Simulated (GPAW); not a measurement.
# MoGe2N4 monolayer in an electric field, part 2 of 3

Wanted: the out-of-plane polarisability of MoGe2N4 monolayer.

GPAW 26.7.0; GPAW, PAW setups; layer in a repeated cell with vacuum, relaxation of atoms and in-plane cell (the session's first sound run).

So far, dipole along the normal (e·Å): step 2 (relaxation) 0.00120; step 3 (the slab's potential) 0.00123.

## Step 4: In a field

Level of this step: GPAW, PAW setups; slab in vacuum (GPAW).

A uniform field along the normal polarises the slab; the atoms stay fixed, so this is the electronic response alone.

The input, run.py:

```python
import json
import numpy as np
from ase import Atoms
from gpaw import GPAW, PW
from gpaw.external import ConstantElectricField

slab = Atoms(
    ['N', 'Ge', 'N', 'Mo', 'N', 'Ge', 'N'],
    positions=[
        [0.00000, -0.00000, 7.00000],
        [0.00000, 1.72179, 7.67306],
        [0.00000, 1.72179, 9.56434],
        [-0.00000, -0.00000, 10.78700],
        [0.00000, 1.72179, 12.00965],
        [0.00000, 1.72179, 13.90093],
        [0.00000, -0.00000, 14.57400]],
    cell=[[2.98222, 0.0, 0.0], [-1.49111, 2.58268, 0.0], [0.0, 0.0, 21.574]],
    pbc=[True, True, False])

slab.calc = GPAW(mode=PW(500), xc='PBE', kpts={'size': (12, 12, 1), 'gamma': True},
                 occupations={'name': 'fermi-dirac', 'width': 0.05}, nbands='200%',
                 convergence={'density': 1e-05}, maxiter=200,
                 poissonsolver={'dipolelayer': 'xy'},
                 external=ConstantElectricField(-0.2, [0, 0, 1]),
                 symmetry={'tolerance': 1e-3}, txt='slab.txt')
result = {}
energy = slab.get_potential_energy()
fermi = slab.calc.get_fermi_level()
v = slab.calc.get_electrostatic_potential().mean((0, 1)) - fermi
n = slab.calc.get_pseudo_density().mean((0, 1))
L = slab.cell[2, 2]
z = np.arange(len(v)) * L / len(v)
low, high = slab.positions[:, 2].min(), slab.positions[:, 2].max()
below, above = np.interp([low - 4.8, high + 4.8], z, v)
slopes = [np.interp(x, z, np.gradient(v, z)) for x in (low - 4.8, high + 4.8)]
eps = np.array([[slab.calc.get_eigenvalues(k, s) for k in range(len(slab.calc.get_ibz_k_points()))]
                for s in range(slab.calc.get_number_of_spins())]) - fermi
top, bottom = eps[eps < 0].max(), eps[eps > 0].min()
dipole = slab.get_dipole_moment()[2]
print(f'energy {energy:.4f} eV, Fermi level {fermi:.4f} eV, dipole {dipole:.5f} e A')
print(f'potential 4.8 A off the faces, from the Fermi level: lower {below:.4f} eV, upper {above:.4f} eV')
print(f'slope of the potential there: lower {slopes[0]:.5f}, upper {slopes[1]:.5f} eV/A')
print(f'nearest levels on the mesh: {top:.4f} and {bottom:.4f} eV')
print('magnetic moment', round(slab.get_magnetic_moment(), 3))
result.update(energy=energy, fermi=fermi, dipole=dipole, below=below, above=above, slopes=slopes, edges=[top, bottom],
              z=z.tolist(), v=v.tolist(), n=n.tolist(), positions=slab.positions.tolist(),
              forces=slab.get_forces(apply_constraint=False).tolist(), moments=slab.get_magnetic_moments().tolist())
json.dump(result, open('result.json', 'w'))
```

Run with:

```console
> OMP_NUM_THREADS=1 OPENBLAS_NUM_THREADS=1 python run.py
```

What it wrote:

```text
energy -52.9952 eV, Fermi level 2.0144 eV, dipole -0.07180 e A
potential 4.8 A off the faces, from the Fermi level: lower 4.2649 eV, upper 5.9519 eV
slope of the potential there: lower -0.00049, upper 0.00052 eV/A
nearest levels on the mesh: -0.6981 and 0.6395 eV
magnetic moment 0.0
```

Wall time 3 min (1 thread of Arm Neoverse V2, shared host); peak memory 0.55 GiB.

This step gave:

- dipole along the normal: -0.07180 e·Å
- levels nearest the Fermi level on the mesh: -0.6981, 0.6395 eV from the Fermi level
- potential below the slab, the applied field's own ramp left out: 4.265 eV from the Fermi level
- potential above the slab, the applied field's own ramp left out: 5.952 eV from the Fermi level

The electrostatic potential energy of an electron (without an applied field's), less the Fermi level, planar mean oscillates, so the rows of the table below give means over windows of 1.06 Å about each position, cut where the curve ends. Its maxima inside the range that stand out by 2 % of the span (Å: eV): 8.9: -0.407, 9.9: -8.74, 11.7: -8.42, 12.7: 0.301. Its minima: 7.6: -24.5, 9.6: -12.9, 10.8: -27.1, 11.9: -12.5, 14.0: -23.4.

Table of electrostatic potential energy of an electron (without an applied field's), less the Fermi level, planar mean by z; means over each step:

```
z (Å)  electrostatic potential energy of an electron (without an applied field's), less the Fermi level, planar mean (eV)
 0.53                                                                                                                4.42
 1.59                                                                                                                4.27
 2.65                                                                                                                4.26
 3.71                                                                                                                4.26
 4.77                                                                                                                4.23
 5.83                                                                                                                3.19
 6.89                                                                                                               -13.5
 7.95                                                                                                               -16.5
 9.01                                                                                                               -3.75
10.07                                                                                                               -13.4
11.13                                                                                                               -18.5
12.19                                                                                                               -6.61
13.25                                                                                                               -7.77
14.31                                                                                                               -19.3
15.37                                                                                                                2.02
16.43                                                                                                                5.83
17.49                                                                                                                5.94
18.55                                                                                                                5.95
19.61                                                                                                                5.95
20.67                                                                                                                5.95
```

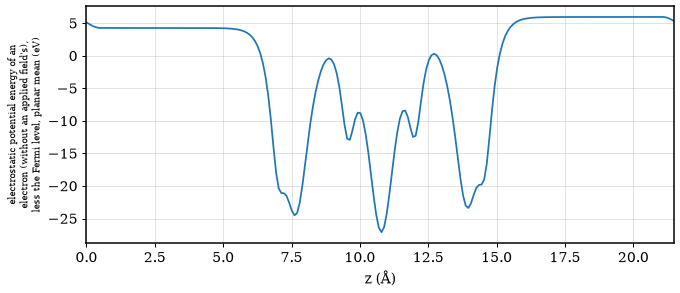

Electrostatic potential energy of an electron (without an applied field's), less the Fermi level, planar mean, plotted against z.

Force by atom:

```
atom  x (eV/Å)  y (eV/Å)  z (eV/Å)   size
  N1     0.000     0.000    -0.025  0.025
 Ge2     0.000     0.000    -0.062  0.062
  N3    -0.001     0.001     0.029  0.029
 Mo4     0.000     0.000     0.002  0.002
  N5    -0.001     0.001     0.056  0.056
 Ge6     0.000     0.000    -0.139  0.139
  N7     0.000     0.000     0.141  0.141
```

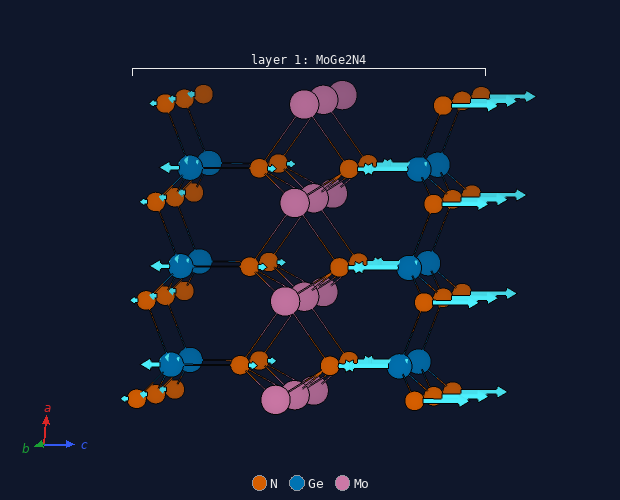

Force as arrows, the longest 0.141 eV/Å. Bonds to atoms that aren't drawn are left out. 3×2×1 cells are drawn. Some periodic images of atoms are drawn too.

The dipole is now -0.0718 e Å, against 0.0012 in the run without a field.

## Step 5: In a field

run.py: that of step 4 with these lines changed.

```diff
@@ -23,3 +23,3 @@
                  poissonsolver={'dipolelayer': 'xy'},
-                 external=ConstantElectricField(-0.2, [0, 0, 1]),
+                 external=ConstantElectricField(-0.1, [0, 0, 1]),
                  symmetry={'tolerance': 1e-3}, txt='slab.txt')
```

What it wrote:

```text
energy -52.9898 eV, Fermi level 2.0151 eV, dipole -0.03591 e A
potential 4.8 A off the faces, from the Fermi level: lower 4.6853 eV, upper 5.5288 eV
slope of the potential there: lower -0.00050, upper 0.00051 eV/A
nearest levels on the mesh: -0.6983 and 0.6397 eV
magnetic moment 0.0
```

It took 3 min on 1 thread; peak memory 0.55 GiB.

Numbers from this step:

```yaml
dipole_along_the_normal: -0.03591 e·Å
levels_nearest_the_fermi_level_on_the_mesh: -0.6983, 0.6397 eV from the Fermi level
potential_below_the_slab_the_applied_field_s_own_ramp_left_out: 4.685 eV from the Fermi level
potential_above_the_slab_the_applied_field_s_own_ramp_left_out: 5.529 eV from the Fermi level
```

The electrostatic potential energy of an electron (without an applied field's), less the Fermi level, planar mean oscillates, so the rows of the table below give means over windows of 1.06 Å about each position, cut where the curve ends. Its maxima inside the range that stand out by 2 % of the span (Å: eV): 8.9: -0.230, 9.9: -8.66, 11.7: -8.50, 12.7: 0.124. Its minima: 7.6: -24.2, 9.6: -12.8, 10.8: -27.1, 11.9: -12.6, 14.0: -23.7.

Table of electrostatic potential energy of an electron (without an applied field's), less the Fermi level, planar mean by z; means over each step:

```
z (Å)  electrostatic potential energy of an electron (without an applied field's), less the Fermi level, planar mean (eV)
 0.53                                                                                                                4.76
 1.59                                                                                                                4.69
 2.65                                                                                                                4.68
 3.71                                                                                                                4.68
 4.77                                                                                                                4.65
 5.83                                                                                                                3.60
 6.89                                                                                                               -13.1
 7.95                                                                                                               -16.2
 9.01                                                                                                               -3.58
10.07                                                                                                               -13.3
11.13                                                                                                               -18.5
12.19                                                                                                               -6.74
13.25                                                                                                               -7.99
14.31                                                                                                               -19.6
15.37                                                                                                                1.63
16.43                                                                                                                5.41
17.49                                                                                                                5.52
18.55                                                                                                                5.53
19.61                                                                                                                5.53
20.67                                                                                                                5.53
```

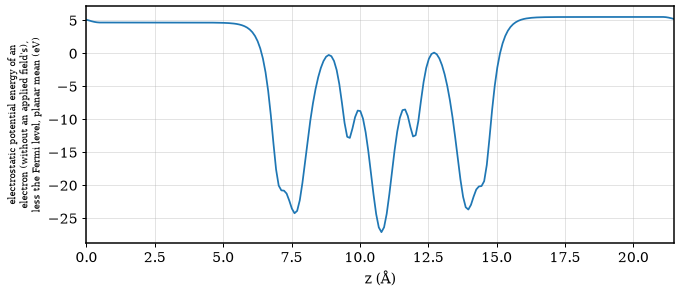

Electrostatic potential energy of an electron (without an applied field's), less the Fermi level, planar mean against z.

Force by atom:

```
atom  x (eV/Å)  y (eV/Å)  z (eV/Å)   size
  N1     0.000     0.000    -0.054  0.054
 Ge2     0.000     0.000    -0.012  0.012
  N3    -0.001     0.001     0.007  0.007
 Mo4     0.000     0.000     0.001  0.001
  N5    -0.001     0.001     0.035  0.035
 Ge6     0.000     0.000    -0.089  0.089
  N7     0.000     0.000     0.112  0.112
```

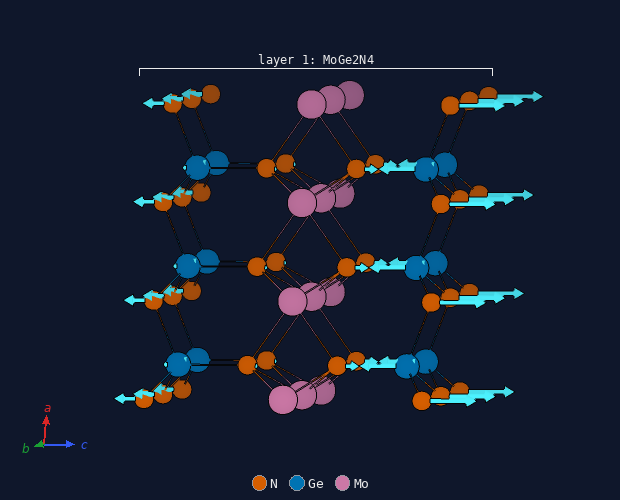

Force as arrows, the longest 0.112 eV/Å. Bonds to atoms that aren't drawn are left out. 3×2×1 cells are drawn. Some periodic images of atoms are drawn too.

The dipole is now -0.0359 e Å, against 0.0012 in the run without a field.

## Step 6: In a field

run.py: that of step 5 with these lines changed.

```diff
@@ -23,3 +23,3 @@
                  poissonsolver={'dipolelayer': 'xy'},
-                 external=ConstantElectricField(-0.1, [0, 0, 1]),
+                 external=ConstantElectricField(-0.05, [0, 0, 1]),
                  symmetry={'tolerance': 1e-3}, txt='slab.txt')
```

What it wrote:

```text
energy -52.9885 eV, Fermi level 2.0152 eV, dipole -0.01796 e A
potential 4.8 A off the faces, from the Fermi level: lower 4.8959 eV, upper 5.3177 eV
slope of the potential there: lower -0.00050, upper 0.00051 eV/A
nearest levels on the mesh: -0.6984 and 0.6398 eV
magnetic moment 0.0
```

Wall time 3.2 min (1 thread); peak memory 0.55 GiB.

The electrostatic potential energy of an electron (without an applied field's), less the Fermi level, planar mean oscillates, so the rows of the table below give means over windows of 1.06 Å about each position, cut where the curve ends. Its maxima inside the range that stand out by 2 % of the span (Å: eV): 8.9: -0.141, 9.9: -8.62, 11.7: -8.54, 12.7: 0.0360. Its minima: 7.6: -24.1, 9.6: -12.8, 10.8: -27.1, 11.9: -12.6, 14.0: -23.8.

Electrostatic potential energy of an electron (without an applied field's), less the Fermi level, planar mean against z; means over each step:

```
z (Å)  electrostatic potential energy of an electron (without an applied field's), less the Fermi level, planar mean (eV)
 0.53                                                                                                                4.93
 1.59                                                                                                                4.90
 2.65                                                                                                                4.90
 3.71                                                                                                                4.89
 4.77                                                                                                                4.86
 5.83                                                                                                                3.80
 6.89                                                                                                               -13.0
 7.95                                                                                                               -16.1
 9.01                                                                                                               -3.50
10.07                                                                                                               -13.3
11.13                                                                                                               -18.5
12.19                                                                                                               -6.81
13.25                                                                                                               -8.10
14.31                                                                                                               -19.8
15.37                                                                                                                1.43
16.43                                                                                                                5.20
17.49                                                                                                                5.31
18.55                                                                                                                5.32
19.61                                                                                                                5.32
20.67                                                                                                                5.32
```

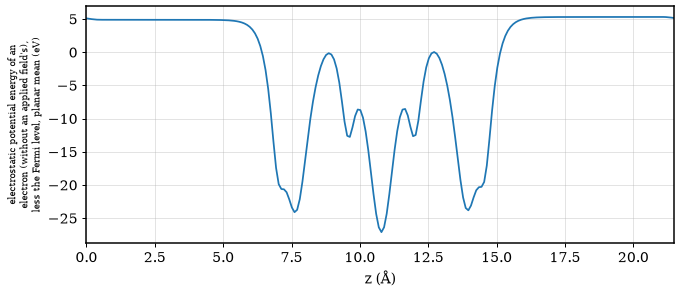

Electrostatic potential energy of an electron (without an applied field's), less the Fermi level, planar mean against z.

## Step 7: In a field

run.py: that of step 6 with these lines changed.

```diff
@@ -23,3 +23,3 @@
                  poissonsolver={'dipolelayer': 'xy'},
-                 external=ConstantElectricField(-0.05, [0, 0, 1]),
+                 external=ConstantElectricField(0.05, [0, 0, 1]),
                  symmetry={'tolerance': 1e-3}, txt='slab.txt')
```

What it wrote:

```text
energy -52.9885 eV, Fermi level 2.0152 eV, dipole 0.01795 e A
potential 4.8 A off the faces, from the Fermi level: lower 5.3177 eV, upper 4.8960 eV
slope of the potential there: lower -0.00051, upper 0.00050 eV/A
nearest levels on the mesh: -0.6984 and 0.6398 eV
magnetic moment 0.0
```

Elapsed: 3.2 min, on 1 thread; peak memory 0.55 GiB.

## Step 8: In a field

run.py: that of step 7 with these lines changed.

```diff
@@ -23,3 +23,3 @@
                  poissonsolver={'dipolelayer': 'xy'},
-                 external=ConstantElectricField(0.05, [0, 0, 1]),
+                 external=ConstantElectricField(0.1, [0, 0, 1]),
                  symmetry={'tolerance': 1e-3}, txt='slab.txt')
```

What it wrote:

```text
energy -52.9898 eV, Fermi level 2.0151 eV, dipole 0.03590 e A
potential 4.8 A off the faces, from the Fermi level: lower 5.5287 eV, upper 4.6853 eV
slope of the potential there: lower -0.00051, upper 0.00050 eV/A
nearest levels on the mesh: -0.6983 and 0.6397 eV
magnetic moment 0.0
```

Run time: 3 min. Hardware: 1 thread; peak memory 0.56 GiB.

The dipole is now 0.0359 e Å, against 0.0012 in the run without a field.

[end of part 2 of 3]

[Logs are printed without paths, hosts, clocks, repeated set-up lines and the standing remarks that a program may print on its own settings, such as how far it seeks lower states.]

[Hosts, paths, dates, database ids (printed as entryN), source tags and the programs' standing remarks are cut or masked in the printed files.]
